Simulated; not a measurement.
Molecular dynamics, with input and output: SiNH5O3 (part 1 of 5)

System: SiNH5O3.
Method: RKS BLYP-D4/6-31G*.

It belongs to a series of runs on one base structure; here: dynamics from the start. Figures and captions count atoms from 1; the log counts them from 0 in places.

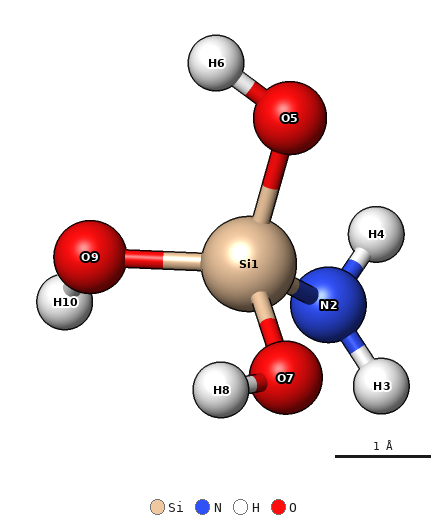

*The structure as given in the input (ball-and-stick view, seen at a tilt; atoms are numbered from 1 in the order of the input).*

### Summary

| quantity | value |
| --- | --- |
| outcome | finished |
| mean temperature over the second half | 939 K |
| trajectory | 300 steps, 150 fs |
| ensemble | nvt_nose_hoover |
| temperature in the input | 1000.0 K |
| time step | 0.5 fs |
| potential energy (last step) | −15591.8127 eV |
| mean-field energy (last step) | −15591.3724 eV |
| largest force (length of the vector) (last step) | 3.725 eV/Å |
| hardware | 1 thread of Arm Neoverse V2, 24 GiB of memory available, shared host |
| wall time | 16 min |
| peak memory | 0.12 GiB |

### Remarks

So short a trajectory is not equilibrated.

### Input
```yaml
crystal:
  periodic: [false, false, false]
  atoms:
    - { symbol: Si, position_ang: [-0.06459, -0.080417, 0.170575] }
    - { symbol: "N", position_ang: [-0.096797, -0.126243, 1.896228] }
    - { symbol: H, position_ang: [-0.663437, 0.580054, 2.367722] }
    - { symbol: H, position_ang: [0.793808, -0.252242, 2.378762] }
    - { symbol: O, position_ang: [1.506344, 0.050669, -0.387176] }
    - { symbol: H, position_ang: [1.72871, -0.656221, -1.025783] }
    - { symbol: O, position_ang: [-1.034487, 1.214658, -0.249184] }
    - { symbol: H, position_ang: [-1.43768, 1.124392, -1.135604] }
    - { symbol: O, position_ang: [-0.651364, -1.492059, -0.531521] }
    - { symbol: H, position_ang: [-1.173306, -2.011091, 0.112782] }
basis:
  gaussian: { orbitals: "6-31G*" }
hamiltonian:
  xc: blyp
  dispersion: d4
md:
  timestep: 0.5
  n_steps: 300
  ensemble: nvt_nose_hoover
  temperature: 1000.0
  initial_velocities: maxwell_boltzmann
  seed: 145868
  nose_hoover: { tau: 20.0, chain_length: 3 }
```

Run as:
```bash
dft run input.yaml --threads 1 --pin off --max-ram 2048MiB --backend cpu --events-out ev --progress --plain --runs-dir out
```

### What the program printed
```
Engine: dft, aarch64-unknown-linux-gnu
Functional definition: BLYP
  parameter beta = 0.0042
  parameter a = 0.04918
  parameter b = 0.132
  parameter c = 0.2533
  parameter d = 0.349
  exchange = b88_x(beta = beta)
  correlation = lyp_c(a = a, b = b, c = c, d = d)
1019 factors; their error is unknown
mean field evaluation 1: about -15571.4050 eV, gradient 1.1e2 eV
mean field evaluation 2: about -15523.4074 eV, gradient 1.9e2 eV
mean field evaluation 4: about -15591.8103 eV, gradient 1.1e1 eV
mean field evaluation 8: about -15592.0198 eV, gradient 2.4e-1 eV
mean field evaluation 16: about -15591.9593 eV, gradient 8.5e-5 eV
mean field -15591.95933821 eV, -572.9939370697 hartree, gradient 1.9e-5 eV, S^2 0.000000; 0 other end points of the search recorded, 0 dependent functions left out
the calculation of the forces begins
reference -15591.95963515 eV, -572.9939479820 hartree; 25, 25 occupied and 64, 64 virtual orbitals, 1019 factors
md step     0: t =     0.00 fs  T =  1000.0 K  F+E_penalty+E_count = -15592.40607468 eV  E_kin = 1.034080 eV  conserved = -15591.37199469 eV  (26 SCF iters)
these checks for a lower state are left out or cut short: starts, cluster_reference, orbital_swaps, neighbouring_geometries, increment
1019 factors; their error is unknown
mean field -15591.92857072 eV, -572.9928063851 hartree, gradient 6.1e-6 eV, S^2 0.000000; 0 other end points of the search recorded, 0 dependent functions left out
the calculation of the forces begins
reference -15591.92886775 eV, -572.9928173009 hartree; 25, 25 occupied and 64, 64 virtual orbitals, 1019 factors
md step     1: t =     0.50 fs  T =   970.7 K  F+E_penalty+E_count = -15592.37529587 eV  E_kin = 1.003733 eV  conserved = -15591.37156749 eV  (30 SCF iters, 3 dispersion substeps)
[... from here on the SCF iterations and repeated set-up lines of each step are left out, up to the last step ...]
md step     2: t =     1.00 fs  T =   892.8 K  F+E_penalty+E_count = -15592.29277176 eV  E_kin = 0.923268 eV  conserved = -15591.36955490 eV  (30 SCF iters, 3 dispersion substeps)
md step     3: t =     1.50 fs  T =   797.0 K  F+E_penalty+E_count = -15592.19081926 eV  E_kin = 0.824162 eV  conserved = -15591.36686811 eV  (30 SCF iters, 3 dispersion substeps)
md step     4: t =     2.00 fs  T =   721.9 K  F+E_penalty+E_count = -15592.11108195 eV  E_kin = 0.746524 eV  conserved = -15591.36510931 eV  (28 SCF iters, 3 dispersion substeps)
md step     5: t =     2.50 fs  T =   692.7 K  F+E_penalty+E_count = -15592.08058513 eV  E_kin = 0.716327 eV  conserved = -15591.36537683 eV  (30 SCF iters, 3 dispersion substeps)
md step     6: t =     3.00 fs  T =   706.4 K  F+E_penalty+E_count = -15592.09572368 eV  E_kin = 0.730447 eV  conserved = -15591.36723482 eV  (30 SCF iters, 3 dispersion substeps)
md step     7: t =     3.50 fs  T =   737.1 K  F+E_penalty+E_count = -15592.12832022 eV  E_kin = 0.762172 eV  conserved = -15591.36924924 eV  (30 SCF iters, 3 dispersion substeps)
md step     8: t =     4.00 fs  T =   754.9 K  F+E_penalty+E_count = -15592.14647327 eV  E_kin = 0.780666 eV  conserved = -15591.37034878 eV  (30 SCF iters, 3 dispersion substeps)
md step     9: t =     4.50 fs  T =   741.7 K  F+E_penalty+E_count = -15592.13114958 eV  E_kin = 0.766998 eV  conserved = -15591.37038628 eV  (30 SCF iters, 3 dispersion substeps)
md step    10: t =     5.00 fs  T =   694.3 K  F+E_penalty+E_count = -15592.07962184 eV  E_kin = 0.717984 eV  conserved = -15591.36974828 eV  (29 SCF iters, 3 dispersion substeps)
md step    11: t =     5.50 fs  T =   620.6 K  F+E_penalty+E_count = -15592.00047243 eV  E_kin = 0.641760 eV  conserved = -15591.36881332 eV  (31 SCF iters, 3 dispersion substeps)
md step    12: t =     6.00 fs  T =   534.2 K  F+E_penalty+E_count = -15591.90795268 eV  E_kin = 0.552359 eV  conserved = -15591.36773711 eV  (31 SCF iters, 3 dispersion substeps)
md step    13: t =     6.50 fs  T =   451.4 K  F+E_penalty+E_count = -15591.81914931 eV  E_kin = 0.466766 eV  conserved = -15591.36657925 eV  (30 SCF iters, 3 dispersion substeps)
md step    14: t =     7.00 fs  T =   389.7 K  F+E_penalty+E_count = -15591.75235442 eV  E_kin = 0.403030 eV  conserved = -15591.36558350 eV  (30 SCF iters, 3 dispersion substeps)
md step    15: t =     7.50 fs  T =   363.6 K  F+E_penalty+E_count = -15591.72281743 eV  E_kin = 0.375960 eV  conserved = -15591.36527948 eV  (30 SCF iters, 3 dispersion substeps)
md step    16: t =     8.00 fs  T =   376.7 K  F+E_penalty+E_count = -15591.73476518 eV  E_kin = 0.389509 eV  conserved = -15591.36613096 eV  (30 SCF iters, 3 dispersion substeps)
md step    17: t =     8.50 fs  T =   416.5 K  F+E_penalty+E_count = -15591.77486973 eV  E_kin = 0.430730 eV  conserved = -15591.36798976 eV  (28 SCF iters, 3 dispersion substeps)
md step    18: t =     9.00 fs  T =   456.7 K  F+E_penalty+E_count = -15591.81479210 eV  E_kin = 0.472282 eV  conserved = -15591.36999861 eV  (30 SCF iters, 3 dispersion substeps)
md step    19: t =     9.50 fs  T =   468.9 K  F+E_penalty+E_count = -15591.82418327 eV  E_kin = 0.484833 eV  conserved = -15591.37106193 eV  (31 SCF iters, 3 dispersion substeps)
md step    20: t =    10.00 fs  T =   438.2 K  F+E_penalty+E_count = -15591.78735378 eV  E_kin = 0.453110 eV  conserved = -15591.37044979 eV  (31 SCF iters, 3 dispersion substeps)
md step    21: t =    10.50 fs  T =   373.8 K  F+E_penalty+E_count = -15591.71424136 eV  E_kin = 0.386504 eV  conserved = -15591.36830526 eV  (30 SCF iters, 3 dispersion substeps)
md step    22: t =    11.00 fs  T =   306.1 K  F+E_penalty+E_count = -15591.63779188 eV  E_kin = 0.316489 eV  conserved = -15591.36583813 eV  (30 SCF iters, 3 dispersion substeps)
md step    23: t =    11.50 fs  T =   269.9 K  F+E_penalty+E_count = -15591.59553100 eV  E_kin = 0.279078 eV  conserved = -15591.36464615 eV  (31 SCF iters, 3 dispersion substeps)
md step    24: t =    12.00 fs  T =   282.9 K  F+E_penalty+E_count = -15591.60589320 eV  E_kin = 0.292530 eV  conserved = -15591.36537030 eV  (31 SCF iters, 3 dispersion substeps)
md step    25: t =    12.50 fs  T =   336.3 K  F+E_penalty+E_count = -15591.65837576 eV  E_kin = 0.347795 eV  conserved = -15591.36719570 eV  (31 SCF iters, 3 dispersion substeps)
md step    26: t =    13.00 fs  T =   404.6 K  F+E_penalty+E_count = -15591.72471782 eV  E_kin = 0.418420 eV  conserved = -15591.36879961 eV  (31 SCF iters, 3 dispersion substeps)
md step    27: t =    13.50 fs  T =   462.9 K  F+E_penalty+E_count = -15591.77835083 eV  E_kin = 0.478690 eV  conserved = -15591.36945402 eV  (32 SCF iters, 3 dispersion substeps)
md step    28: t =    14.00 fs  T =   498.3 K  F+E_penalty+E_count = -15591.80618912 eV  E_kin = 0.515234 eV  conserved = -15591.36922916 eV  (32 SCF iters, 3 dispersion substeps)
md step    29: t =    14.50 fs  T =   510.4 K  F+E_penalty+E_count = -15591.80879800 eV  E_kin = 0.527814 eV  conserved = -15591.36855342 eV  (32 SCF iters, 3 dispersion substeps)
md step    30: t =    15.00 fs  T =   506.9 K  F+E_penalty+E_count = -15591.79461788 eV  E_kin = 0.524171 eV  conserved = -15591.36777390 eV  (31 SCF iters, 3 dispersion substeps)
md step    31: t =    15.50 fs  T =   498.1 K  F+E_penalty+E_count = -15591.77470856 eV  E_kin = 0.515047 eV  conserved = -15591.36699786 eV  (31 SCF iters, 3 dispersion substeps)
md step    32: t =    16.00 fs  T =   495.2 K  F+E_penalty+E_count = -15591.76067154 eV  E_kin = 0.512053 eV  conserved = -15591.36620363 eV  (30 SCF iters, 3 dispersion substeps)
md step    33: t =    16.50 fs  T =   509.7 K  F+E_penalty+E_count = -15591.76432601 eV  E_kin = 0.527108 eV  conserved = -15591.36551777 eV  (29 SCF iters, 3 dispersion substeps)
md step    34: t =    17.00 fs  T =   551.1 K  F+E_penalty+E_count = -15591.79531258 eV  E_kin = 0.569860 eV  conserved = -15591.36539435 eV  (30 SCF iters, 3 dispersion substeps)
md step    35: t =    17.50 fs  T =   620.0 K  F+E_penalty+E_count = -15591.85439932 eV  E_kin = 0.641166 eV  conserved = -15591.36633545 eV  (30 SCF iters, 3 dispersion substeps)
md step    36: t =    18.00 fs  T =   702.7 K  F+E_penalty+E_count = -15591.92665314 eV  E_kin = 0.726626 eV  conserved = -15591.36824640 eV  (28 SCF iters, 3 dispersion substeps)
md step    37: t =    18.50 fs  T =   772.1 K  F+E_penalty+E_count = -15591.98336482 eV  E_kin = 0.798439 eV  conserved = -15591.37016740 eV  (28 SCF iters, 3 dispersion substeps)
md step    38: t =    19.00 fs  T =   801.6 K  F+E_penalty+E_count = -15591.99629996 eV  E_kin = 0.828940 eV  conserved = -15591.37083115 eV  (29 SCF iters, 3 dispersion substeps)
md step    39: t =    19.50 fs  T =   781.8 K  F+E_penalty+E_count = -15591.95630681 eV  E_kin = 0.808491 eV  conserved = -15591.36961934 eV  (28 SCF iters, 3 dispersion substeps)
md step    40: t =    20.00 fs  T =   729.4 K  F+E_penalty+E_count = -15591.88223044 eV  E_kin = 0.754286 eV  conserved = -15591.36720537 eV  (30 SCF iters, 3 dispersion substeps)
md step    41: t =    20.50 fs  T =   678.0 K  F+E_penalty+E_count = -15591.81079341 eV  E_kin = 0.701092 eV  conserved = -15591.36518234 eV  (29 SCF iters, 3 dispersion substeps)
md step    42: t =    21.00 fs  T =   656.9 K  F+E_penalty+E_count = -15591.77312855 eV  E_kin = 0.679257 eV  conserved = -15591.36469649 eV  (30 SCF iters, 3 dispersion substeps)
md step    43: t =    21.50 fs  T =   674.9 K  F+E_penalty+E_count = -15591.77736851 eV  E_kin = 0.697854 eV  conserved = -15591.36558130 eV  (30 SCF iters, 3 dispersion substeps)
md step    44: t =    22.00 fs  T =   720.3 K  F+E_penalty+E_count = -15591.80989011 eV  E_kin = 0.744878 eV  conserved = -15591.36692137 eV  (30 SCF iters, 3 dispersion substeps)
md step    45: t =    22.50 fs  T =   772.8 K  F+E_penalty+E_count = -15591.84846282 eV  E_kin = 0.799177 eV  conserved = -15591.36793222 eV  (30 SCF iters, 3 dispersion substeps)
md step    46: t =    23.00 fs  T =   814.6 K  F+E_penalty+E_count = -15591.87457855 eV  E_kin = 0.842377 eV  conserved = -15591.36831581 eV  (30 SCF iters, 3 dispersion substeps)
md step    47: t =    23.50 fs  T =   836.0 K  F+E_penalty+E_count = -15591.87885977 eV  E_kin = 0.864520 eV  conserved = -15591.36819817 eV  (29 SCF iters, 3 dispersion substeps)
md step    48: t =    24.00 fs  T =   835.0 K  F+E_penalty+E_count = -15591.85996418 eV  E_kin = 0.863452 eV  conserved = -15591.36785542 eV  (29 SCF iters, 3 dispersion substeps)
md step    49: t =    24.50 fs  T =   813.9 K  F+E_penalty+E_count = -15591.82094294 eV  E_kin = 0.841639 eV  conserved = -15591.36740077 eV  (30 SCF iters, 3 dispersion substeps)
md step    50: t =    25.00 fs  T =   778.3 K  F+E_penalty+E_count = -15591.76764668 eV  E_kin = 0.804776 eV  conserved = -15591.36666310 eV  (29 SCF iters, 3 dispersion substeps)
md step    51: t =    25.50 fs  T =   738.6 K  F+E_penalty+E_count = -15591.71091407 eV  E_kin = 0.763771 eV  conserved = -15591.36544583 eV  (30 SCF iters, 3 dispersion substeps)
md step    52: t =    26.00 fs  T =   712.1 K  F+E_penalty+E_count = -15591.66866868 eV  E_kin = 0.736337 eV  conserved = -15591.36410927 eV  (30 SCF iters, 3 dispersion substeps)
md step    53: t =    26.50 fs  T =   716.4 K  F+E_penalty+E_count = -15591.65988734 eV  E_kin = 0.740781 eV  conserved = -15591.36376865 eV  (30 SCF iters, 3 dispersion substeps)
md step    54: t =    27.00 fs  T =   755.1 K  F+E_penalty+E_count = -15591.68861108 eV  E_kin = 0.780866 eV  conserved = -15591.36527361 eV  (30 SCF iters, 3 dispersion substeps)
md step    55: t =    27.50 fs  T =   807.8 K  F+E_penalty+E_count = -15591.73251020 eV  E_kin = 0.835331 eV  conserved = -15591.36790957 eV  (28 SCF iters, 3 dispersion substeps)
md step    56: t =    28.00 fs  T =   839.1 K  F+E_penalty+E_count = -15591.75336257 eV  E_kin = 0.867681 eV  conserved = -15591.36979080 eV  (30 SCF iters, 3 dispersion substeps)
md step    57: t =    28.50 fs  T =   823.5 K  F+E_penalty+E_count = -15591.72410570 eV  E_kin = 0.851594 eV  conserved = -15591.36957766 eV  (30 SCF iters, 3 dispersion substeps)
md step    58: t =    29.00 fs  T =   763.8 K  F+E_penalty+E_count = -15591.64848049 eV  E_kin = 0.789826 eV  conserved = -15591.36759563 eV  (29 SCF iters, 3 dispersion substeps)
md step    59: t =    29.50 fs  T =   687.1 K  F+E_penalty+E_count = -15591.55656555 eV  E_kin = 0.710502 eV  conserved = -15591.36547205 eV  (29 SCF iters, 3 dispersion substeps)
md step    60: t =    30.00 fs  T =   624.2 K  F+E_penalty+E_count = -15591.48135523 eV  E_kin = 0.645453 eV  conserved = -15591.36449488 eV  (29 SCF iters, 3 dispersion substeps)
md step    61: t =    30.50 fs  T =   591.8 K  F+E_penalty+E_count = -15591.43959550 eV  E_kin = 0.612012 eV  conserved = -15591.36449323 eV  (30 SCF iters, 3 dispersion substeps)
md step    62: t =    31.00 fs  T =   592.3 K  F+E_penalty+E_count = -15591.43244325 eV  E_kin = 0.612529 eV  conserved = -15591.36476359 eV  (29 SCF iters, 3 dispersion substeps)
md step    63: t =    31.50 fs  T =   621.1 K  F+E_penalty+E_count = -15591.45465094 eV  E_kin = 0.642284 eV  conserved = -15591.36519879 eV  (30 SCF iters, 3 dispersion substeps)
md step    64: t =    32.00 fs  T =   669.5 K  F+E_penalty+E_count = -15591.49708863 eV  E_kin = 0.692297 eV  conserved = -15591.36594000 eV  (30 SCF iters, 3 dispersion substeps)
md step    65: t =    32.50 fs  T =   724.2 K  F+E_penalty+E_count = -15591.54576194 eV  E_kin = 0.748878 eV  conserved = -15591.36680073 eV  (30 SCF iters, 3 dispersion substeps)
md step    66: t =    33.00 fs  T =   770.2 K  F+E_penalty+E_count = -15591.58482322 eV  E_kin = 0.796480 eV  conserved = -15591.36740381 eV  (30 SCF iters, 3 dispersion substeps)
md step    67: t =    33.50 fs  T =   796.2 K  F+E_penalty+E_count = -15591.60241801 eV  E_kin = 0.823346 eV  conserved = -15591.36742598 eV  (30 SCF iters, 3 dispersion substeps)
md step    68: t =    34.00 fs  T =   799.6 K  F+E_penalty+E_count = -15591.59598752 eV  E_kin = 0.826893 eV  conserved = -15591.36662109 eV  (30 SCF iters, 3 dispersion substeps)
md step    69: t =    34.50 fs  T =   790.4 K  F+E_penalty+E_count = -15591.57599558 eV  E_kin = 0.817377 eV  conserved = -15591.36501019 eV  (30 SCF iters, 3 dispersion substeps)
md step    70: t =    35.00 fs  T =   789.8 K  F+E_penalty+E_count = -15591.56502464 eV  E_kin = 0.816676 eV  conserved = -15591.36330871 eV  (31 SCF iters, 3 dispersion substeps)
md step    71: t =    35.50 fs  T =   819.5 K  F+E_penalty+E_count = -15591.58680267 eV  E_kin = 0.847453 eV  conserved = -15591.36281023 eV  (30 SCF iters, 3 dispersion substeps)
md step    72: t =    36.00 fs  T =   885.6 K  F+E_penalty+E_count = -15591.64781442 eV  E_kin = 0.915831 eV  conserved = -15591.36420545 eV  (30 SCF iters, 3 dispersion substeps)
md step    73: t =    36.50 fs  T =   969.5 K  F+E_penalty+E_count = -15591.72779387 eV  E_kin = 1.002560 eV  conserved = -15591.36667248 eV  (29 SCF iters, 3 dispersion substeps)
md step    74: t =    37.00 fs  T =  1038.2 K  F+E_penalty+E_count = -15591.79120918 eV  E_kin = 1.073619 eV  conserved = -15591.36859610 eV  (28 SCF iters, 3 dispersion substeps)
md step    75: t =    37.50 fs  T =  1065.9 K  F+E_penalty+E_count = -15591.81048808 eV  E_kin = 1.102197 eV  conserved = -15591.36884728 eV  (29 SCF iters, 3 dispersion substeps)
md step    76: t =    38.00 fs  T =  1049.5 K  F+E_penalty+E_count = -15591.78294028 eV  E_kin = 1.085222 eV  conserved = -15591.36739589 eV  (28 SCF iters, 3 dispersion substeps)
md step    77: t =    38.50 fs  T =  1009.4 K  F+E_penalty+E_count = -15591.73110506 eV  E_kin = 1.043826 eV  conserved = -15591.36542127 eV  (29 SCF iters, 3 dispersion substeps)
md step    78: t =    39.00 fs  T =   973.3 K  F+E_penalty+E_count = -15591.68505757 eV  E_kin = 1.006446 eV  conserved = -15591.36457913 eV  (30 SCF iters, 3 dispersion substeps)
md step    79: t =    39.50 fs  T =   954.2 K  F+E_penalty+E_count = -15591.65862571 eV  E_kin = 0.986685 eV  conserved = -15591.36526841 eV  (30 SCF iters, 3 dispersion substeps)
md step    80: t =    40.00 fs  T =   945.6 K  F+E_penalty+E_count = -15591.64352739 eV  E_kin = 0.977775 eV  conserved = -15591.36613360 eV  (30 SCF iters, 3 dispersion substeps)
md step    81: t =    40.50 fs  T =   936.9 K  F+E_penalty+E_count = -15591.62758998 eV  E_kin = 0.968830 eV  conserved = -15591.36596455 eV  (31 SCF iters, 3 dispersion substeps)
md step    82: t =    41.00 fs  T =   928.7 K  F+E_penalty+E_count = -15591.61170913 eV  E_kin = 0.960365 eV  conserved = -15591.36517213 eV  (30 SCF iters, 3 dispersion substeps)
md step    83: t =    41.50 fs  T =   928.8 K  F+E_penalty+E_count = -15591.60506912 eV  E_kin = 0.960445 eV  conserved = -15591.36493297 eV  (31 SCF iters, 3 dispersion substeps)
md step    84: t =    42.00 fs  T =   938.3 K  F+E_penalty+E_count = -15591.60917864 eV  E_kin = 0.970228 eV  conserved = -15591.36567219 eV  (30 SCF iters, 3 dispersion substeps)
md step    85: t =    42.50 fs  T =   945.6 K  F+E_penalty+E_count = -15591.61160452 eV  E_kin = 0.977877 eV  conserved = -15591.36681992 eV  (30 SCF iters, 3 dispersion substeps)
md step    86: t =    43.00 fs  T =   933.9 K  F+E_penalty+E_count = -15591.59394557 eV  E_kin = 0.965762 eV  conserved = -15591.36754060 eV  (31 SCF iters, 3 dispersion substeps)
md step    87: t =    43.50 fs  T =   892.2 K  F+E_penalty+E_count = -15591.54444976 eV  E_kin = 0.922565 eV  conserved = -15591.36726236 eV  (30 SCF iters, 3 dispersion substeps)
md step    88: t =    44.00 fs  T =   824.2 K  F+E_penalty+E_count = -15591.46706333 eV  E_kin = 0.852268 eV  conserved = -15591.36582664 eV  (30 SCF iters, 3 dispersion substeps)
md step    89: t =    44.50 fs  T =   750.5 K  F+E_penalty+E_count = -15591.38357341 eV  E_kin = 0.776118 eV  conserved = -15591.36373923 eV  (30 SCF iters, 3 dispersion substeps)
md step    90: t =    45.00 fs  T =   700.3 K  F+E_penalty+E_count = -15591.32521196 eV  E_kin = 0.724182 eV  conserved = -15591.36228527 eV  (30 SCF iters, 3 dispersion substeps)
md step    91: t =    45.50 fs  T =   693.3 K  F+E_penalty+E_count = -15591.31337770 eV  E_kin = 0.716904 eV  conserved = -15591.36267694 eV  (30 SCF iters, 3 dispersion substeps)
md step    92: t =    46.00 fs  T =   724.4 K  F+E_penalty+E_count = -15591.34233875 eV  E_kin = 0.749048 eV  conserved = -15591.36471305 eV  (31 SCF iters, 3 dispersion substeps)
md step    93: t =    46.50 fs  T =   766.4 K  F+E_penalty+E_count = -15591.38223202 eV  E_kin = 0.792539 eV  conserved = -15591.36677386 eV  (29 SCF iters, 3 dispersion substeps)
md step    94: t =    47.00 fs  T =   791.4 K  F+E_penalty+E_count = -15591.40243604 eV  E_kin = 0.818325 eV  conserved = -15591.36724576 eV  (31 SCF iters, 3 dispersion substeps)
md step    95: t =    47.50 fs  T =   791.9 K  F+E_penalty+E_count = -15591.39527798 eV  E_kin = 0.818845 eV  conserved = -15591.36584369 eV  (30 SCF iters, 3 dispersion substeps)
md step    96: t =    48.00 fs  T =   785.2 K  F+E_penalty+E_count = -15591.38015706 eV  E_kin = 0.811920 eV  conserved = -15591.36402330 eV  (31 SCF iters, 3 dispersion substeps)
md step    97: t =    48.50 fs  T =   793.9 K  F+E_penalty+E_count = -15591.38243777 eV  E_kin = 0.820929 eV  conserved = -15591.36381033 eV  (30 SCF iters, 3 dispersion substeps)
md step    98: t =    49.00 fs  T =   820.8 K  F+E_penalty+E_count = -15591.40514211 eV  E_kin = 0.848811 eV  conserved = -15591.36542256 eV  (30 SCF iters, 3 dispersion substeps)
md step    99: t =    49.50 fs  T =   846.4 K  F+E_penalty+E_count = -15591.42593358 eV  E_kin = 0.875272 eV  conserved = -15591.36687360 eV  (31 SCF iters, 3 dispersion substeps)
md step   100: t =    50.00 fs  T =   852.4 K  F+E_penalty+E_count = -15591.42431472 eV  E_kin = 0.881406 eV  conserved = -15591.36646497 eV  (31 SCF iters, 3 dispersion substeps)
md step   101: t =    50.50 fs  T =   843.3 K  F+E_penalty+E_count = -15591.40567009 eV  E_kin = 0.872051 eV  conserved = -15591.36459186 eV  (31 SCF iters, 3 dispersion substeps)
```
